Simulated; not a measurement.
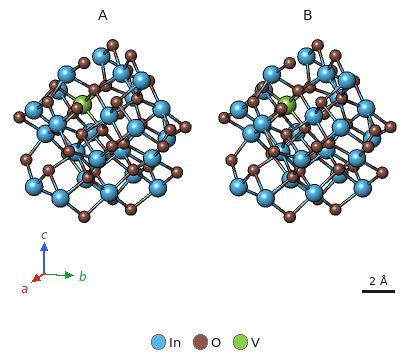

Two geometries of a defect cell of composition In31O48V (cell charge −1), drawn at one scale. One is the start of a relaxation, the other its converged end. Style: ball-and-stick. Shown: the atoms within 5.8 Å of the atom that moves most (axes of the cell of the calculation (origin shifted)), slightly off an axis.

The calculation used an electronic-structure code, DFT, PBEsol, PAW, plane waves. Set-up: plane-wave cutoff 420 eV; k-point mesh 1 × 1 × 1; mesh shifted by (0.25, 0.25, 0.25); collinear spin; atoms relaxed in a fixed cell; force threshold 0.03 eV/Å; at most 80 steps.

> Which of the two is the end point?

Structure B is the relaxed one. The atom that moves furthest is an O atom (0.28 Å roughly along [−1 −2 1]). By element the largest moves are O 0.28 Å, In 0.07 Å, V 0.05 Å. The lattice vectors keep their values. Near-neighbour distances that change, for instance: O–V 2.259 → 1.984 Å, O–V 2.146 → 1.890 Å, O–V 2.199 → 1.980 Å, O–V 2.263 → 2.059 Å. Among the angles between lasting bonds that change: In–O–In 128.5° → 117.3°, O–In–O 80.7° → 71.3°, O–In–O 81.4° → 72.1°. After 6 accepted moves (7 points after the start) the energy has fallen by 1.374 eV per cell of the calculation. Largest force component: 1.3 eV/Å at the start, 0.017 eV/Å at the end. The line search rejected the trial step at point 6 of the run.

Limits of the set-up: the cell is charged, on a uniform background, and energies carry no finite-size correction.

Timing: the PBEsol relaxation behind this (80 atoms in its input) needed 23 s of wall time on one NVIDIA H100 GPU, with 4 threads of AMD EPYC 7R13. Launch command: `dft run in.yaml --threads 4 --pin off --max-ram 42750MiB --runs-dir r --events-out ev --progress --plain --backend cuda --devices 0, --max-vram 37GiB`. The host was shared with other jobs. The program was a development build.
